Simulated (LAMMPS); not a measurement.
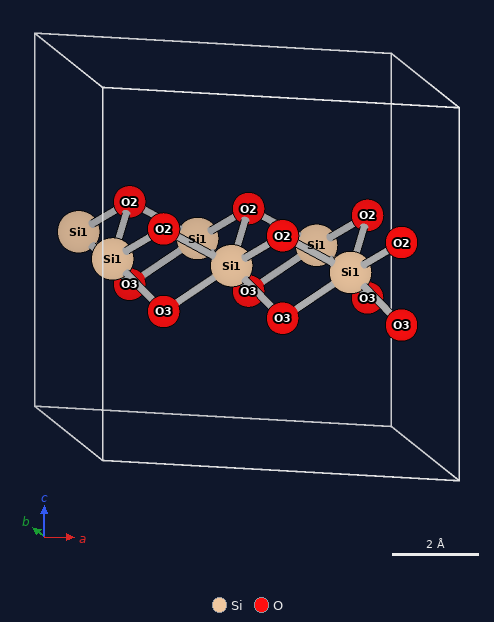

Fig. 1: The input geometry (ball-and-stick view of the 3 × 2 repeat of the cell, with the vacuum cut short, seen slightly off an axis; atoms are numbered from 1 in the order of the input).

## Single-point calculation of SiO2

The run: single-point calculation of SiO2 (slab, 3 atoms in the cell). Method and program: classical potential SiO.tersoff (style tersoff) (LAMMPS 22 Jul 2025 update 4).

It belongs to a series of runs on one base structure; here: own cell.

The input:
```
units metal
boundary p p p
atom_style atomic
read_data data.lmp
pair_style tersoff
pair_coeff * * SiO.tersoff Si O
thermo_style custom step pe press pxx pyy pzz pyz pxz pxy vol fmax
thermo_modify format float %.8f
dump 1 all custom 1 dump.lmp id type x y z fx fy fz
dump_modify 1 sort id format float %.8f
run 0
```

File data.lmp:
```
crystal

3 atoms
2 atom types

0.0 2.87331518 xlo xhi
0.0 2.48836392 ylo yhi
0.0 28.12908304 zlo zhi
-1.43665757 0.00000000 0.00000000 xy xz yz

Masses

1 28.0850
2 15.9990

Atoms

1 1 -0.13717243 1.54011447 8.99999998
2 2 1.29948517 0.71065984 9.99437263
3 2 1.29948517 0.71065984 8.00562733
```

Launched with:
```bash
lmp -in in.lmp -log none -nocite
```

Output:
```
using 1 OpenMP thread(s) per MPI task
Reading data file ...
  triclinic box = (0 0 0) to (2.8733152 2.4883639 28.129083) with tilt (-1.4366576 0 0)
WARNING: Triclinic box skew is large. LAMMPS will run inefficiently. (src/src/domain.cpp:221)
  1 by 1 by 1 MPI processor grid
  reading atoms ...
  3 atoms
  read_data CPU = 0.001 seconds
WARNING: No fixes with time integration, atoms won't move
Neighbor list info ...
  max neighbors/atom: 2000, page size: 100000
  master list distance cutoff = 4.8
  ghost atom cutoff = 4.8
  binsize = 2.4, bins = 2 2 12
  1 neighbor lists, perpetual/occasional/extra = 1 0 0
  (1) pair tersoff, perpetual
      attributes: full, newton on
      pair build: full/bin/atomonly
      stencil: full/bin/3d
      bin: standard
Setting up Verlet run ...
  Unit style    : metal
  Current step  : 0
  Time step     : 0.001
Per MPI rank memory allocation (min/avg/max) = 3.076 | 3.076 | 3.076 Mbytes
   Step         PotEng         Press           Pxx            Pyy            Pzz            Pyz            Pxz            Pxy           Volume          Fmax
         0  -13.24104036 0.30210122 0.01437169 0.01516239 0.87676957 0.00000000 0.00000000 0.00038785 201.11883196 0.00005534
Loop time of 2.79e-06 on 1 procs for 0 steps with 3 atoms

71.7% CPU use with 1 MPI tasks x 1 OpenMP threads

MPI task timing breakdown:
Section |  min time  |  avg time  |  max time  |%varavg| %total
---------------------------------------------------------------
Pair    | 0          | 0          | 0          |   0.0 |  0.00
Neigh   | 0          | 0          | 0          |   0.0 |  0.00
Comm    | 0          | 0          | 0          |   0.0 |  0.00
Output  | 0          | 0          | 0          |   0.0 |  0.00
Modify  | 0          | 0          | 0          |   0.0 |  0.00
Other   |            | 2.79e-06   |            |       |100.00

Nlocal:              3 ave           3 max           3 min
Histogram: 1 0 0 0 0 0 0 0 0 0
Nghost:             72 ave          72 max          72 min
Histogram: 1 0 0 0 0 0 0 0 0 0
Neighs:              0 ave           0 max           0 min
Histogram: 1 0 0 0 0 0 0 0 0 0
FullNghs:           80 ave          80 max          80 min
Histogram: 1 0 0 0 0 0 0 0 0 0

Total # of neighbors = 80
Ave neighs/atom = 26.666667
Neighbor list builds = 0
Dangerous builds = 0
```

Summary:

- outcome: converged
- potential energy: −13.2410 eV
- largest force (length of the vector): under 0.001 eV/Å
- hardware: 1 thread of Arm Neoverse N1, 98 GiB of memory available, shared host
- peak memory: 0.029 GiB

Run time: the LAMMPS run behind this (3 atoms in its input) took 0.16 s on one thread of Arm Neoverse N1. The machine was shared with other jobs, which can slow a run.
